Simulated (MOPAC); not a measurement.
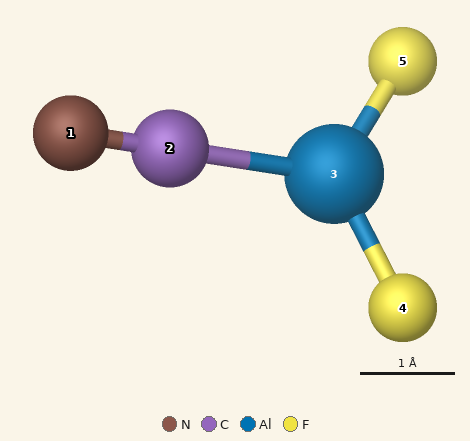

Fig. 1: The structure as given in the input (ball-and-stick view, seen at a tilt; atoms are numbered from 1 in the order of the input). Sticks mark near contacts. Bond lengths as drawn: Al–C 1.90 Å, Al–F 1.63 Å and C–N 1.15 Å.

# CAlF2N: geometry relaxation (part 1 of 2)

System: CAlF2N.
Method: PM6-D3, closed shell, dispersion D3, COSMO solvent water (MOPAC 23.2.5).

The geometry comes from this level: PBE0-D4/def2-TZVP.

The input (run.mop):
```
PM6-D3 GNORM=0.05 BFGS EPS=78.4 CYCLES=200 AUX(PRECISION=6) THREADS=1
CAlF2N charge 0

N      1.528500 +1    -1.248600 +1     1.351800 +1
C      0.794100 +1    -0.651900 +1     0.694100 +1
Al    -0.419700 +1     0.334400 +1    -0.393100 +1
F     -1.703400 +1    -0.425200 +1    -1.042500 +1
F     -0.149600 +1     1.917700 +1    -0.651800 +1

PM6-D3 EPS=78.4 OLDGEO CHARGE=0 FORCE THERMO AUX(PRECISION=9) THREADS=1
vibrations at the optimised geometry
```

Launch command:
```bash
mopac run.mop
```

Output:
```
MOPAC v23.2.5
PM6-D3 CALCULATION RESULTS

 *  PM6-D3     - CORRECT DISPERSION USING D3 METHOD
 *  EPS=78.4   - USE COSMO IMPLICIT SOLVATION MODEL
 *  BFGS       - USE THE BFGS GEOMETRY OPTIMIZER
 *  THREADS=1  - MULTI-THREADING NOT USED
 *  CYCLES=    - DO A MAXIMUM OF 200 STEPS
 *  GNORM      - EXIT WHEN GRADIENT NORM DROPS BELOW 0.050
 *  AUX        - OUTPUT AUXILIARY INFORMATION
PM6-D3 GNORM=0.05 BFGS EPS=78.4 CYCLES=200 AUX(PRECISION=6) THREADS=1
 CAlF2N charge 0

   ATOM   CHEMICAL          X               Y               Z
  NUMBER   SYMBOL      (ANGSTROMS)     (ANGSTROMS)     (ANGSTROMS)

     1       N          1.52850000  *  -1.24860000  *   1.35180000  *
     2       C          0.79410000  *  -0.65190000  *   0.69410000  *
     3      Al         -0.41970000  *   0.33440000  *  -0.39310000  *
     4       F         -1.70340000  *  -0.42520000  *  -1.04250000  *
     5       F         -0.14960000  *   1.91770000  *  -0.65180000  *

          CARTESIAN COORDINATES

    NO.       ATOM           X           Y           Z

     1         N          1.5285     -1.2486      1.3518
     2         C          0.7941     -0.6519      0.6941
     3        Al         -0.4197      0.3344     -0.3931
     4         F         -1.7034     -0.4252     -1.0425
     5         F         -0.1496      1.9177     -0.6518

           Empirical Formula: C N Al F2  =     5 atoms

      MOLECULAR POINT GROUP   :   C2v

      RHF CALCULATION, NO. OF DOUBLY OCCUPIED LEVELS = 13

          Geometry optimization using BFGS
 CYCLE:     1 TIME:   0.008 TIME LEFT:  2.00D  GRAD.:     4.652 HEAT: -171.1091
 CYCLE:     2 TIME:   0.012 TIME LEFT:  2.00D  GRAD.:     3.415 HEAT: -171.1237
 CYCLE:     3 TIME:   0.012 TIME LEFT:  2.00D  GRAD.:     2.356 HEAT: -171.1311
 CYCLE:     4 TIME:   0.008 TIME LEFT:  2.00D  GRAD.:     1.492 HEAT: -171.1329
 CYCLE:     5 TIME:   0.016 TIME LEFT:  2.00D  GRAD.:     1.449 HEAT: -171.1331
 CYCLE:     6 TIME:   0.012 TIME LEFT:  2.00D  GRAD.:     1.373 HEAT: -171.1336
 CYCLE:     7 TIME:   0.031 TIME LEFT:  2.00D  GRAD.:     1.368 HEAT: -171.1336

                    NO POINT LOWER IN ENERGY THAN THE STARTING POINT
                    COULD BE FOUND IN THE LINE MINIMIZATION
 CYCLE:     8 TIME:   0.031 TIME LEFT:  2.00D  GRAD.:     1.377 HEAT: -171.1336

                    NO POINT LOWER IN ENERGY THAN THE STARTING POINT
                    COULD BE FOUND IN THE LINE MINIMIZATION

                    SINCE COS WAS JUST RESET,THE SEARCH IS BEING ENDED

 -------------------------------------------------------------------------------
 PM6-D3 GNORM=0.05 BFGS EPS=78.4 CYCLES=200 AUX(PRECISION=6) THREADS=1
 CAlF2N charge 0

     THE LINE MINIMIZATION FAILED TWICE IN A ROW.   TAKE CARE!
     SCF FIELD WAS ACHIEVED

                              PM6-D3 CALCULATION

          FINAL HEAT OF FORMATION =       -171.13360 KCAL/MOL =    -716.02297 KJ/MOL
          VAN DER WAALS AREA      =        111.51 SQUARE ANGSTROMS

          DIELECTRIC ENERGY       =         -0.52216 EV
          COSMO AREA              =        111.51 SQUARE ANGSTROMS
          COSMO VOLUME            =         96.73 CUBIC ANGSTROMS

          GRADIENT NORM           =          1.36992          =       0.61265 PER ATOM
          IONIZATION POTENTIAL    =         12.427539 EV
          HOMO LUMO ENERGIES (EV) =        -12.428  0.802
          NO. OF FILLED LEVELS    =         13
          MOLECULAR WEIGHT        =         90.9960         POINT GROUP:  C2v

          MOLECULAR DIMENSIONS (Angstroms)

            Atom       Atom       Distance
            F     5    N     1     4.11967
            F     4    N     1     2.64724
            C     2    F     4     0.00117

          SCF CALCULATIONS        =         42

          WALL-CLOCK TIME         =      0.199 SECONDS
          COMPUTATION TIME        =      0.185 SECONDS

   ATOM   CHEMICAL          X               Y               Z
  NUMBER   SYMBOL      (ANGSTROMS)     (ANGSTROMS)     (ANGSTROMS)

     1       N          1.52924833  *  -1.24938946  *   1.35275852  *
     2       C          0.79708458  *  -0.65453694  *   0.69594323  *
     3      Al         -0.42743191  *   0.34148040  *  -0.40003984  *
     4       F         -1.70523482  *  -0.41704687  *  -1.04281359  *
     5       F         -0.16714805  *   1.91745203  *  -0.66342851  *

                             CARTESIAN COORDINATES

   1    N        1.529248332    -1.249389460     1.352758517
   2    C        0.797084580    -0.654536937     0.695943228
   3   Al       -0.427431913     0.341480396    -0.400039845
   4    F       -1.705234823    -0.417046867    -1.042813588
   5    F       -0.167148050     1.917452026    -0.663428508

           Empirical Formula: C N Al F2  =     5 atoms

      MOLECULAR POINT GROUP   :   C2v

                  EIGENVALUES
 -39.89634 -39.25737 -31.41817 -18.26185 -16.24423 -15.56063 -15.40668 -15.36162
 -15.15652 -14.70151 -13.73627 -13.64236 -12.42754   0.80195   1.39450   1.39918
   2.51018   4.49139   4.86815   6.24226  82.91161  83.11992  83.13869  84.97749
  84.98547

              NET ATOMIC CHARGES AND DIPOLE CONTRIBUTIONS

  ATOM NO.   TYPE          CHARGE      No. of ELECS.   s-Pop       p-Pop       d-Pop
    1          N          -0.304667        5.3047     1.80200     3.50267
    2          C          -0.098555        4.0986     1.27252     2.82603
    3         Al           1.238618        1.7614     0.69080     0.99450     0.07608
    4          F          -0.418204        7.4182     1.96186     5.45634
    5          F          -0.417193        7.4172     1.96183     5.45537
 DIPOLE           X         Y         Z       TOTAL
 POINT-CHG.    -1.398     1.165    -1.265     2.216
 HYBRID        -0.155     0.131    -0.142     0.248
 SUM           -1.553     1.296    -1.407     2.464

          ATOMIC ORBITAL ELECTRON POPULATIONS

     Atom    s        px        py        pz      x^2-y^2     xz        z^2       yz        xy
    1  N   1.80200   1.17743   1.16316   1.16207
    2  C   1.27252   0.95833   0.92507   0.94263
    3 Al   0.69080   0.34710   0.42171   0.22569   0.01831   0.01352   0.00915   0.01460   0.02050
    4  F   1.96186   1.69687   1.87207   1.88740
    5  F   1.96183   1.95049   1.56138   1.94350

                              PM6-D3 CALCULATION RESULTS

 *  PM6-D3     - CORRECT DISPERSION USING D3 METHOD
 *
 *
 *
 *                 CHARGE ON SYSTEM = 0
 *
 *
 *
 *  EPS=78.4   - USE COSMO IMPLICIT SOLVATION MODEL
 *  OLDGEO     - PREVIOUS GEOMETRY TO BE USED
 *  FORCE      - FORCE CALCULATION SPECIFIED
 *  THREADS=1  - MULTI-THREADING NOT USED
 *  AUX        - OUTPUT AUXILIARY INFORMATION
 *  THERMO     - THERMODYNAMIC QUANTITIES TO BE CALCULATED
PM6-D3 EPS=78.4 OLDGEO CHARGE=0 FORCE THERMO AUX(PRECISION=9) THREADS=1
 vibrations at the optimised geometry

   ATOM   CHEMICAL          X               Y               Z
  NUMBER   SYMBOL      (ANGSTROMS)     (ANGSTROMS)     (ANGSTROMS)

     1       N          1.52924833  *  -1.24938946  *   1.35275852  *
     2       C          0.79708458  *  -0.65453694  *   0.69594323  *
     3      Al         -0.42743191  *   0.34148040  *  -0.40003984  *
     4       F         -1.70523482  *  -0.41704687  *  -1.04281359  *
     5       F         -0.16714805  *   1.91745203  *  -0.66342851  *

          CARTESIAN COORDINATES

    NO.       ATOM           X           Y           Z

     1         N          1.5292     -1.2494      1.3528
     2         C          0.7971     -0.6545      0.6959
     3        Al         -0.4274      0.3415     -0.4000
     4         F         -1.7052     -0.4170     -1.0428
     5         F         -0.1671      1.9175     -0.6634

           Empirical Formula: C N Al F2  =     5 atoms

      MOLECULAR POINT GROUP   :   C2v

      RHF CALCULATION, NO. OF DOUBLY OCCUPIED LEVELS = 13

          HEAT OF FORMATION =    -170.905856 KCALS/MOLE

          CARTESIAN COORDINATE DERIVATIVES

   NUMBER  ATOM         X            Y            Z

     1       N     -0.658582     0.081700     0.059484
     2       C      0.339329    -0.250176    -0.262474
     3      Al      0.654425     0.132050     0.119580
     4       F     -0.314301    -0.141395    -0.316179
     5       F     -0.020870     0.177822     0.399589

 DIPOLE           X         Y         Z       TOTAL
 POINT-CHG.     2.215     0.009     0.020     2.215
 HYBRID         0.248     0.000     0.004     0.248
 SUM            2.463     0.009     0.024     2.463

          GRADIENT NORM =   1.24942

                              **** WARNING ****

           GRADIENT IS VERY LARGE FOR A THERMO CALCULATION
           RESULTS ARE LIKELY TO BE INACCURATE IF THERE ARE
           ANY LOW-LYING VIBRATIONS (LESS THAN ABOUT 400CM-1)
           GRADIENT NORM SHOULD BE LESS THAN ABOUT 1.0 FOR THERMO
           TO GIVE ACCURATE RESULTS

          MOLECULAR WEIGHT =   91.00

          ROTATIONAL CONSTANTS IN CM(-1)

          A =    0.22296211   B =    0.09049957   C =    0.06437143

           PRINCIPAL MOMENTS OF INERTIA IN UNITS OF 10**(-40)*GRAM-CM**2

          A =      125.5494   B =      309.3136   C =      434.8629

          ORIENTATION OF MOLECULE IN FORCE CALCULATION

    NO.       ATOM         X         Y         Z

     1          N      -2.6765   -0.0018    0.0016
     2          C      -1.5270   -0.0018    0.0016
     3         Al       0.3946    0.0008    0.0016
     4          F       1.1833   -0.6914   -1.2314
     5          F       1.1949    0.6927    1.2270

    FIRST DERIVATIVES WILL BE USED IN THE CALCULATION OF SECOND DERIVATIVES

          ESTIMATED TIME TO COMPLETE CALCULATION =        0.35 SECONDS

    FOR POINT-GROUP C2v  THERE ARE   4 UNIQUE SYMMETRY FUNCTIONS.

 STEP:   1 TIME =     0.01 SECS, INTEGRAL =      0.01 TIME LEFT: 172799.98
 STEP:   2 TIME =     0.01 SECS, INTEGRAL =      0.02 TIME LEFT: 172799.96
 STEP:   3 TIME =     0.01 SECS, INTEGRAL =      0.04 TIME LEFT: 172799.95
 STEP:   4 TIME =     0.01 SECS, INTEGRAL =      0.05 TIME LEFT: 172799.94
 STEP:   5 TIME =     0.01 SECS, INTEGRAL =      0.06 TIME LEFT: 172799.93
 STEP:   6 TIME =     0.01 SECS, INTEGRAL =      0.07 TIME LEFT: 172799.92
 STEP:   7 TIME =     0.01 SECS, INTEGRAL =      0.08 TIME LEFT: 172799.91
 STEP:   8 TIME =     0.01 SECS, INTEGRAL =      0.09 TIME LEFT: 172799.89
 STEP:   9 TIME =     0.01 SECS, INTEGRAL =      0.11 TIME LEFT: 172799.88
 STEP:  10 TIME =     0.01 SECS, INTEGRAL =      0.12 TIME LEFT: 172799.87
 STEP:  11 TIME =     0.01 SECS, INTEGRAL =      0.13 TIME LEFT: 172799.86
 STEP:  12 TIME =     0.01 SECS, INTEGRAL =      0.14 TIME LEFT: 172799.85
 STEP:  13                       INTEGRAL =      0.14 TIME LEFT: 172799.85
 STEP:  14                       INTEGRAL =      0.14 TIME LEFT: 172799.85
 STEP:  15                       INTEGRAL =      0.14 TIME LEFT: 172799.85

(To convert to Hartree/Bohr^2, multiply by (10^(-21) x N x a0^2)/(4.184 x 627.51) =  0.0642)

           FORCE MATRIX IN MILLIDYNES/ANGSTROM

                  N  1       C  2      Al  3       F  4       F  5
 ------------------------------------------------------------------
     N    1  20.293116
     C    2  20.169290  24.509958
    Al    3   0.246582   3.911824  10.878573
     F    4   0.082109   0.379897   5.611952   6.294473
     F    5   0.081494   0.364868   5.625486   0.507336   6.294473

          HEAT OF FORMATION =    -170.905856 KCALS/MOLE

          ZERO POINT ENERGY       9.005 KCAL/MOL

           NORMAL COORDINATE ANALYSIS (Total motion = 1 Angstrom)

   Root No.       1         2         3         4         5         6         7         8

                 1 B2      1 B1      1 A1      2 B1      2 B2      2 A1      3 A1      3 B2

                 125.4     190.1     203.4     396.7     412.6     651.8     919.9    1020.2

           1   -0.0007    0.0002   -0.1443    0.0003    0.0005    0.2875   -0.1123   -0.0000
           2    0.1564   -0.1817   -0.0004   -0.2018   -0.1124    0.0001   -0.0006    0.0022
           3    0.2778    0.1023   -0.0002    0.1136   -0.1997   -0.0004   -0.0010    0.0040
           4   -0.0000   -0.0002   -0.1431   -0.0005   -0.0011    0.2405   -0.0726   -0.0000
           5    0.0011    0.1400   -0.0003    0.4331    0.2663    0.0002   -0.0004    0.0024
           6    0.0020   -0.0788   -0.0002   -0.2439    0.4729   -0.0002   -0.0006    0.0043
           7    0.0003   -0.0003   -0.1492    0.0002    0.0002   -0.1413    0.2730   -0.0008
           8   -0.0786    0.2459   -0.0003   -0.1493   -0.0372   -0.0002    0.0006    0.1823
           9   -0.1396   -0.1384   -0.0002    0.0841   -0.0661   -0.0001    0.0005    0.3238
          10    0.2594    0.0002    0.2041   -0.0001    0.0685   -0.0814   -0.1295    0.1568
          11   -0.0018   -0.1515    0.0955    0.0434   -0.0161    0.0706    0.1167   -0.1306
          12   -0.0036    0.0853    0.1692   -0.0244   -0.0289    0.1256    0.2077   -0.2326
          13   -0.2593    0.0002    0.2047   -0.0001   -0.0684   -0.0818   -0.1295   -0.1557
          14   -0.0026   -0.1523   -0.0947    0.0437   -0.0165   -0.0705   -0.1169   -0.1315
          15   -0.0043    0.0857   -0.1686   -0.0246   -0.0290   -0.1251   -0.2072   -0.2329

   Root No.       9

                 4 A1

                2378.9

           1   -0.4209
           2   -0.0007
           3   -0.0005
           4    0.5514
           5    0.0012
           6    0.0007
           7   -0.0256
           8   -0.0001
           9   -0.0000
          10   -0.0011
          11    0.0001
          12    0.0002
          13   -0.0009
          14   -0.0002
          15   -0.0003

           MASS-WEIGHTED COORDINATE ANALYSIS (NORMAL COORDINATES)

   Root No.       1         2         3         4         5         6         7         8

                 1 B2      1 B1      1 A1      2 B1      2 B2      2 A1      3 A1      3 B2

                 125.4     190.1     203.4     396.7     412.6     651.8     919.9    1020.2

           1   -0.0011    0.0004   -0.2649    0.0004    0.0008    0.5809   -0.1871   -0.0000
           2    0.2708   -0.3310   -0.0007   -0.3520   -0.1952    0.0002   -0.0010    0.0031
           3    0.4809    0.1863   -0.0004    0.1982   -0.3466   -0.0009   -0.0017    0.0055
           4   -0.0000   -0.0003   -0.2433   -0.0009   -0.0018    0.4500   -0.1121   -0.0000
           5    0.0018    0.2362   -0.0006    0.6994    0.4280    0.0004   -0.0006    0.0031
           6    0.0032   -0.1330   -0.0004   -0.3938    0.7602   -0.0003   -0.0009    0.0055
           7    0.0008   -0.0008   -0.3804    0.0005    0.0004   -0.3963    0.6315   -0.0015
           8   -0.1888    0.6216   -0.0007   -0.3615   -0.0897   -0.0006    0.0014    0.3490
           9   -0.3354   -0.3500   -0.0005    0.2035   -0.1593   -0.0002    0.0011    0.6198
          10    0.5230    0.0004    0.4364   -0.0001    0.1386   -0.1917   -0.2514    0.2518
          11   -0.0036   -0.3214    0.2043    0.0881   -0.0325    0.1662    0.2266   -0.2098
          12   -0.0072    0.1809    0.3619   -0.0496   -0.0584    0.2955    0.4031   -0.3736
          13   -0.5230    0.0004    0.4379   -0.0001   -0.1383   -0.1926   -0.2514   -0.2500
          14   -0.0053   -0.3230   -0.2024    0.0888   -0.0334   -0.1659   -0.2269   -0.2112
          15   -0.0087    0.1819   -0.3606   -0.0500   -0.0585   -0.2943   -0.4023   -0.3740

   Root No.       9

                 4 A1

                2378.9

           1   -0.6351
           2   -0.0010
           3   -0.0007
           4    0.7705
           5    0.0016
           6    0.0010
           7   -0.0535
           8   -0.0002
           9   -0.0001
          10   -0.0019
          11    0.0001
          12    0.0004
          13   -0.0017
          14   -0.0004
          15   -0.0004

          DESCRIPTION OF VIBRATIONS

 VIBRATION          1    1B2         ATOM PAIR     ENERGY CONTRIBUTION    RADIAL
 FREQUENCY           125.37         C 2 -- Al3         +42.7% (224.5%)      0.0%
 TRANSITION DIPOLE   1.8885         Al3 -- F 5         +26.1% (175.5%)      1.1%
 TRAVEL (Ang.)       0.3370         Al3 -- F 4         +26.1% (175.5%)      1.3%
 REDUCED MASS        4.7365         N 1 -- C 2          +5.1% ( 77.9%)      0.0%
 EFFECTIVE MASS     22.2500
 FORCE CONSTANT      0.0439

 VIBRATION          2    1B1         ATOM PAIR     ENERGY CONTRIBUTION    RADIAL
 FREQUENCY           190.13         Al3 -- F 5         +32.0% ( 94.9%)      0.0%
 TRANSITION DIPOLE   3.6340         Al3 -- F 4         +32.0% ( 94.8%)      0.0%
 TRAVEL (Ang.)       0.2099         N 1 -- C 2         +23.0% ( 80.5%)      0.0%
 REDUCED MASS        8.0532         C 2 -- Al3         +13.0% ( 60.5%)      0.0%
 EFFECTIVE MASS     22.6845
 FORCE CONSTANT      0.1715

 VIBRATION          3    1A1         ATOM PAIR     ENERGY CONTRIBUTION    RADIAL
 FREQUENCY           203.42         C 2 -- Al3         +56.3% (219.2%)    100.0%
 TRANSITION DIPOLE   2.6215         Al3 -- F 4         +16.6% (119.0%)      0.1%
 TRAVEL (Ang.)       0.2415         Al3 -- F 5         +16.6% (119.0%)      0.2%
 REDUCED MASS        5.6816         N 1 -- C 2         +10.5% ( 94.9%)    100.0%
 EFFECTIVE MASS     22.4806
 FORCE CONSTANT      0.1385

 VIBRATION          4    2B1         ATOM PAIR     ENERGY CONTRIBUTION    RADIAL
 FREQUENCY           396.73         N 1 -- C 2         +46.5% ( 82.7%)      0.0%
 TRANSITION DIPOLE   1.6250         C 2 -- Al3         +45.5% ( 81.7%)      0.0%
 TRAVEL (Ang.)       0.1661         Al3 -- F 5          +4.0% ( 24.3%)      0.0%
 REDUCED MASS        6.1601         Al3 -- F 4          +4.0% ( 24.2%)      0.0%
 EFFECTIVE MASS     14.7097
 FORCE CONSTANT      0.5713

 VIBRATION          5    2B2         ATOM PAIR     ENERGY CONTRIBUTION    RADIAL
 FREQUENCY           412.56         N 1 -- C 2         +50.2% ( 92.1%)      0.0%
 TRANSITION DIPOLE   0.8531         C 2 -- Al3         +42.8% ( 85.1%)      0.0%
 TRAVEL (Ang.)       0.1490         Al3 -- F 5          +3.5% ( 24.5%)      3.1%
 REDUCED MASS        7.3581         Al3 -- F 4          +3.5% ( 24.5%)      3.5%
 EFFECTIVE MASS     13.1079
 FORCE CONSTANT      0.7379
```

Hardware used: one thread of Intel Xeon Platinum 8259CL (Skylake/Cascade Lake). The host was shared with other jobs.
